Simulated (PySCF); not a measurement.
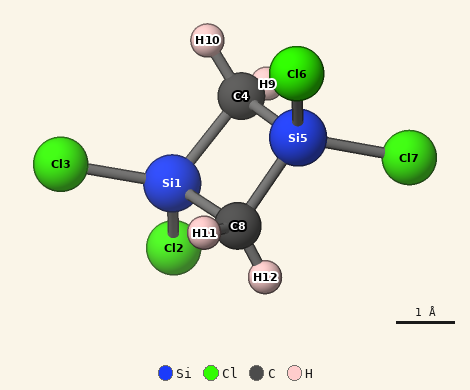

Fig. 1: The structure as given in the input (ball-and-stick view, seen at a tilt; atoms are numbered from 1 in the order of the input). Bond lengths as drawn: Cl–Si 2.00 to 2.11 Å, C–H 1.05 to 1.15 Å and C–Si 1.83 to 1.94 Å.

C₂H₄Cl₄Si₂: geometry relaxation

C₂H₄Cl₄Si₂ (cyclo-(Cl2SiCH2)2), computed with PBE0-D3(BJ)/def2-SVP geometry optimisation, gas phase (PySCF 2.14.0).

It belongs to a series of runs on one base structure; here: Cl, n=2.

**Input**
```
{"job": {"xc": "PBE0", "basis": "def2-SVP", "d3": "d3bj", "grid": 1, "maxiter": 40, "shake": 0.03, "kind": "geom"}, "charge": 0, "multiplicity": 1}
Si    -1.231980    -0.257100    -0.393770
Cl    -2.429350     1.206920    -1.330650
Cl    -2.400450    -1.891480    -0.196270
C     -0.336540     0.440530     1.184440
Si     1.284700     0.158490     0.375760
Cl     2.397840    -1.210410     1.317010
Cl     2.372760     1.874150     0.173450
C      0.482260    -0.416040    -1.210450
H     -0.670410     1.475740     1.526120
H     -0.636720    -0.181420     2.104390
H      0.639480    -1.465130    -1.447050
H      0.643880     0.182980    -2.051990
```

The first line tells a small driver script what to run in PySCF; the rest is the geometry in Å.

Launched with:
```bash
OMP_NUM_THREADS=1 python <driver script> task.json out
```

**Output**
```
step   0  E = -2496.89734330  max force = 0.052898
step   1  E = -2496.91045318  max force = 0.017430
step   2  E = -2496.91220804  max force = 0.004264
step   3  E = -2496.91242876  max force = 0.001304
step   4  E = -2496.91245637  max force = 0.000827
step   5  E = -2496.91245705  max force = 0.000636
step   6  E = -2496.91245741  max force = 0.000713
step   7  E = -2496.91246106  max force = 0.000618
step   8  E = -2496.91246271  max force = 0.000357
optimisation converged
```

**Trajectory as extended XYZ (Å, eV, eV/Å), 9 frames, from step=0 to step=8**
```
12
Properties=species:S:1:pos:R:3:forces:R:3 step=0 energy=-67944.03746
Si   -1.2320   -0.2571   -0.3938    0.8779   2.3274   0.0381
Cl   -2.4293    1.2069   -1.3307    0.4363  -0.4702   0.2970
Cl   -2.4005   -1.8915   -0.1963   -0.1191  -0.6433   0.1593
C    -0.3365    0.4405    1.1844   -2.7201  -0.0920   1.9800
Si    1.2847    0.1585    0.3758   -0.4518   0.7148  -0.5158
Cl    2.3978   -1.2104    1.3170    0.7255  -0.9602   0.5227
Cl    2.3728    1.8741    0.1734    0.1995   0.2949  -0.1471
C     0.4823   -0.4160   -1.2105   -0.9384  -1.4933   1.5183
H    -0.6704    1.4757    1.5261    0.5232  -0.8640  -0.7311
H    -0.6367   -0.1814    2.1044    0.7558   0.4862  -1.0406
H     0.6395   -1.4651   -1.4470    0.4274  -0.4570  -0.2975
H     0.6439    0.1830   -2.0520    0.2836   1.1567  -1.7832
12
Properties=species:S:1:pos:R:3:forces:R:3 step=1 energy=-67944.39420
Si   -1.2098   -0.2032   -0.3704    0.1618   0.8963  -0.2210
Cl   -2.3645    1.2511   -1.3096    0.2035  -0.1704   0.1332
Cl   -2.3689   -1.8672   -0.1685   -0.0632  -0.3456   0.1027
C    -0.3921    0.4331    1.2205   -0.8024  -0.2300   0.3170
Si    1.2551    0.1639    0.3825    0.0041   0.3366  -0.1602
Cl    2.4181   -1.2261    1.3158    0.2125  -0.3068   0.1772
Cl    2.3359    1.8919    0.1265    0.0263   0.0652  -0.0241
C     0.4704   -0.4482   -1.2119   -0.3225  -0.3525   0.0341
H    -0.7004    1.4457    1.5196    0.1967   0.1829  -0.2447
H    -0.6307   -0.1844    2.1040    0.2578  -0.1680  -0.0995
H     0.6664   -1.5077   -1.4497    0.1105   0.1024  -0.0352
H     0.6360    0.1682   -2.1077    0.0148  -0.0102   0.0205
12
Properties=species:S:1:pos:R:3:forces:R:3 step=2 energy=-67944.44195
Si   -1.2119   -0.1741   -0.3692   -0.0301   0.1171  -0.1409
Cl   -2.3320    1.2836   -1.3056    0.0426  -0.0113   0.0214
Cl   -2.3593   -1.8619   -0.1507   -0.0133  -0.0951   0.0382
C    -0.4137    0.4274    1.2254   -0.2192   0.0261   0.0806
Si    1.2457    0.1663    0.3815    0.0865   0.0692  -0.0386
Cl    2.4231   -1.2361    1.3192    0.0156  -0.0275   0.0248
Cl    2.3182    1.9016    0.1076   -0.0217  -0.0284   0.0122
C     0.4530   -0.4656   -1.2064   -0.0656  -0.0351  -0.1249
H    -0.6875    1.4554    1.4986    0.1087   0.1252  -0.0404
H    -0.6129   -0.2056    2.1006    0.0712  -0.1250   0.0411
H     0.6667   -1.5210   -1.4414    0.0105   0.0545   0.0069
H     0.6260    0.1471   -2.1084    0.0149  -0.0696   0.1197
12
Properties=species:S:1:pos:R:3:forces:R:3 step=3 energy=-67944.44796
Si   -1.2186   -0.1633   -0.3724   -0.0126  -0.0537  -0.0068
Cl   -2.3244    1.2979   -1.3098   -0.0052   0.0189  -0.0088
Cl   -2.3611   -1.8593   -0.1397    0.0128   0.0090   0.0086
C    -0.4191    0.4324    1.2269   -0.0671   0.0453   0.0124
Si    1.2419    0.1625    0.3787    0.0386  -0.0292   0.0038
Cl    2.4154   -1.2459    1.3217   -0.0217   0.0287  -0.0136
Cl    2.3180    1.8944    0.1030   -0.0132  -0.0229   0.0049
C     0.4428   -0.4732   -1.2070    0.0015   0.0336  -0.0609
H    -0.6628    1.4717    1.4933    0.0550   0.0150   0.0060
H    -0.6019   -0.2087    2.1026    0.0144  -0.0178  -0.0115
H     0.6591   -1.5271   -1.4392   -0.0137   0.0005   0.0091
H     0.6261    0.1356   -2.1072    0.0111  -0.0273   0.0568
12
Properties=species:S:1:pos:R:3:forces:R:3 step=4 energy=-67944.44871
Si   -1.2222   -0.1571   -0.3729   -0.0032  -0.0387   0.0220
Cl   -2.3222    1.3063   -1.3131   -0.0109   0.0103  -0.0095
Cl   -2.3651   -1.8522   -0.1299    0.0152   0.0275  -0.0001
C    -0.4188    0.4395    1.2256   -0.0063   0.0267  -0.0235
Si    1.2407    0.1559    0.3767    0.0109  -0.0425   0.0150
Cl    2.4056   -1.2569    1.3231   -0.0162   0.0214  -0.0123
Cl    2.3254    1.8811    0.1003   -0.0015  -0.0048  -0.0031
C     0.4370   -0.4771   -1.2078    0.0100   0.0116  -0.0090
H    -0.6426    1.4835    1.4916    0.0182  -0.0041   0.0131
H    -0.5986   -0.2027    2.1009   -0.0089   0.0016  -0.0011
H     0.6480   -1.5322   -1.4377   -0.0147  -0.0118   0.0032
H     0.6282    0.1292   -2.1059    0.0072   0.0029   0.0051
12
Properties=species:S:1:pos:R:3:forces:R:3 step=5 energy=-67944.44873
Si   -1.2250   -0.1477   -0.3721    0.0009   0.0101   0.0158
Cl   -2.3184    1.3182   -1.3174   -0.0073  -0.0033  -0.0033
Cl   -2.3726   -1.8370   -0.1178    0.0055   0.0181  -0.0026
C    -0.4157    0.4495    1.2234    0.0327  -0.0040  -0.0204
Si    1.2407    0.1449    0.3748   -0.0082  -0.0309   0.0141
Cl    2.3926   -1.2739    1.3251   -0.0036   0.0021  -0.0028
Cl    2.3392    1.8601    0.0949    0.0065   0.0092  -0.0075
C     0.4309   -0.4828   -1.2083    0.0093  -0.0150   0.0256
H    -0.6189    1.4974    1.4900   -0.0096  -0.0108   0.0091
H    -0.5986   -0.1917    2.0992   -0.0178   0.0183  -0.0019
H     0.6304   -1.5405   -1.4358   -0.0108  -0.0098  -0.0033
H     0.6309    0.1208   -2.1052    0.0023   0.0161  -0.0229
12
Properties=species:S:1:pos:R:3:forces:R:3 step=6 energy=-67944.44874
Si   -1.2258   -0.1403   -0.3713    0.0028   0.0344   0.0013
Cl   -2.3145    1.3274   -1.3201   -0.0019  -0.0080   0.0014
Cl   -2.3796   -1.8234   -0.1116   -0.0041   0.0021  -0.0006
C    -0.4123    0.4556    1.2221    0.0366  -0.0132  -0.0113
Si    1.2417    0.1367    0.3743   -0.0123  -0.0144   0.0075
Cl    2.3849   -1.2865    1.3267    0.0030  -0.0082   0.0033
Cl    2.3500    1.8452    0.0906    0.0063   0.0093  -0.0065
C     0.4276   -0.4871   -1.2079    0.0053  -0.0195   0.0266
H    -0.6059    1.5050    1.4891   -0.0138  -0.0051   0.0032
H    -0.6009   -0.1832    2.0985   -0.0157   0.0154   0.0009
H     0.6178   -1.5470   -1.4342   -0.0069  -0.0043  -0.0058
H     0.6324    0.1146   -2.1051    0.0007   0.0115  -0.0198
12
Properties=species:S:1:pos:R:3:forces:R:3 step=7 energy=-67944.44884
Si   -1.2256   -0.1352   -0.3708    0.0021   0.0318  -0.0081
Cl   -2.3111    1.3338   -1.3212    0.0010  -0.0053   0.0022
Cl   -2.3850   -1.8140   -0.1097   -0.0082  -0.0067   0.0016
C    -0.4098    0.4584    1.2216    0.0265  -0.0100  -0.0033
Si    1.2429    0.1316    0.3745   -0.0069  -0.0030   0.0015
Cl    2.3813   -1.2944    1.3279    0.0034  -0.0091   0.0046
Cl    2.3565    1.8368    0.0879    0.0022   0.0022  -0.0033
C     0.4262   -0.4899   -1.2072    0.0036  -0.0106   0.0113
H    -0.6006    1.5084    1.4882   -0.0077   0.0016  -0.0002
H    -0.6033   -0.1780    2.0984   -0.0109   0.0080   0.0023
H     0.6107   -1.5510   -1.4334   -0.0054   0.0003  -0.0049
H     0.6332    0.1108   -2.1053    0.0001   0.0007  -0.0038
12
Properties=species:S:1:pos:R:3:forces:R:3 step=8 energy=-67944.44888
Si   -1.2257   -0.1291   -0.3707    0.0011   0.0184  -0.0086
Cl   -2.3063    1.3422   -1.3225    0.0019  -0.0007   0.0013
Cl   -2.3920   -1.8030   -0.1080   -0.0072  -0.0071   0.0021
C    -0.4069    0.4616    1.2212    0.0143  -0.0053   0.0022
Si    1.2441    0.1256    0.3748   -0.0018   0.0025  -0.0013
Cl    2.3766   -1.3042    1.3297    0.0013  -0.0062   0.0030
Cl    2.3641    1.8266    0.0853   -0.0005  -0.0034  -0.0005
C     0.4245   -0.4933   -1.2065    0.0020  -0.0018   0.0011
H    -0.5939    1.5125    1.4868   -0.0013   0.0036  -0.0026
H    -0.6060   -0.1723    2.0986   -0.0063   0.0034   0.0017
H     0.6025   -1.5555   -1.4326   -0.0041   0.0011  -0.0034
H     0.6345    0.1061   -2.1052    0.0006  -0.0046   0.0050
```

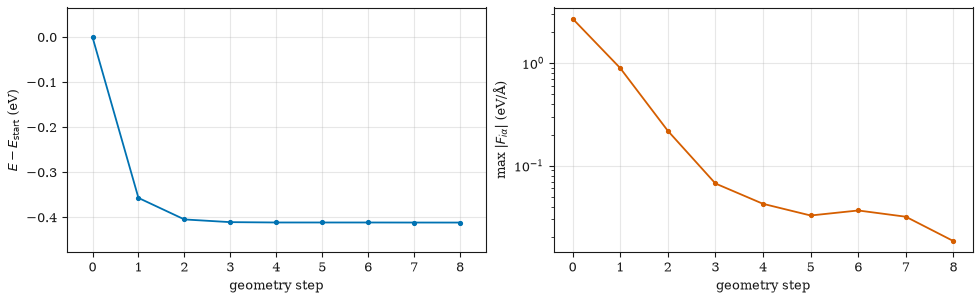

Fig. 2: Progress of the relaxation, step by step (steps are counted from 0).

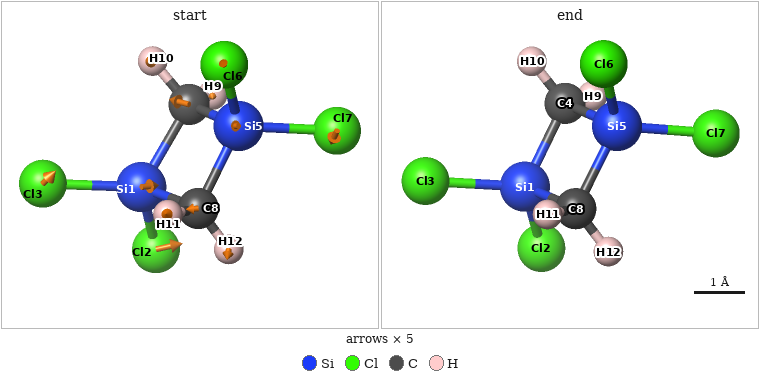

Fig. 3: Before (left) and after (right) the relaxation, at one scale (ball-and-stick view, seen at a tilt). The orange arrows give the displacements, magnified 5 times. The atom that moves furthest after the best rigid fit is Cl2 (0.11 Å). By element the largest moves are Cl 0.11 Å, C 0.11 Å, Si 0.09 Å, H 0.06 Å. Among the contacts that change: Si5–Cl6 2.000 → 2.059 Å, Si1–C4 1.944 → 1.885 Å, C8–H12 1.046 → 1.100 Å, Si1–Cl2 2.111 → 2.059 Å. Among the angles that change: H9–C4–H10 100.1° → 109.1°, Si1–C8–H11 107.7° → 114.8°, Si5–C4–H9 122.1° → 115.3°. After 8 geometry steps the energy has fallen by 0.411 eV. The largest force component goes from 2.7 to 0.018 eV/Å. (Atoms are counted from 1 in the order of the input.)

**Summary**

- outcome: converged
- total energy: −2496.912463 hartree
- dipole moment: 0.07 D
- point group: C2v
- hardware: 1 CPU thread, shared host
- wall time: 3.1 min
- peak memory: 0.68 GiB

Hardware used: one thread of Arm Neoverse N1. The machine was shared with other jobs.
